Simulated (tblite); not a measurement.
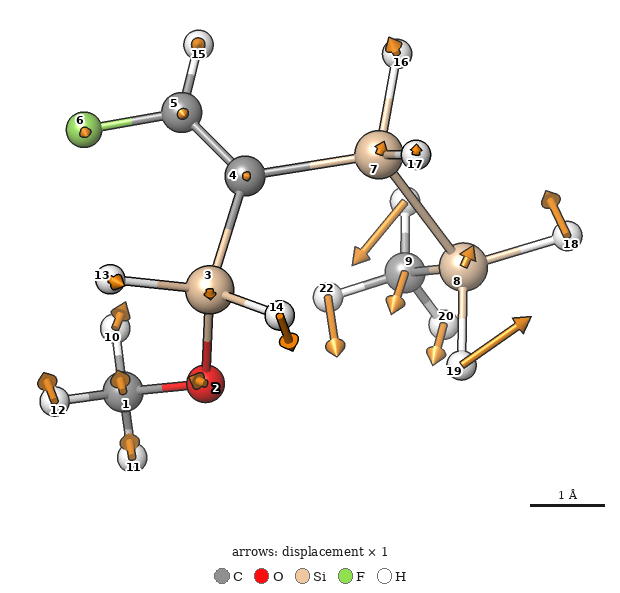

This is a relaxation of C4H13FOSi3. The starting structure is drawn; orange arrows show the displacements, at their true length. The two geometries are superimposed by the best rigid fit.

The picture is a ball-and-stick view, seen from a free direction.

These are results of GFN2-xTB geometry optimisation, gas phase in tblite, not measurements. 

**Which element moves most?**

Hydrogen: up to 1.25 Å, against 0.76 Å for carbon.

**What happened in the run?**

The energy falls by 9.45 kcal/mol in 222 geometry steps. The atom that moves furthest after the best rigid fit is an H atom (1.25 Å). By element the largest moves are H 1.25 Å, C 0.76 Å, Si 0.34 Å, O 0.34 Å, F 0.17 Å. Among the contacts that change: C–Si 1.822 → 1.899 Å, O–Si 1.674 → 1.625 Å, C–Si 1.845 → 1.889 Å, C–C 1.352 → 1.320 Å. Bond angles that change, for instance: C–O–Si 118.3° → 128.9°, O–Si–H 108.1° → 98.5°, Si–C–Si 112.8° → 120.8°. Among other motions, groups turn about Si–Si by about 35°. The run took 2.5 s on 1 thread of Arm Neoverse V1, on a shared host.
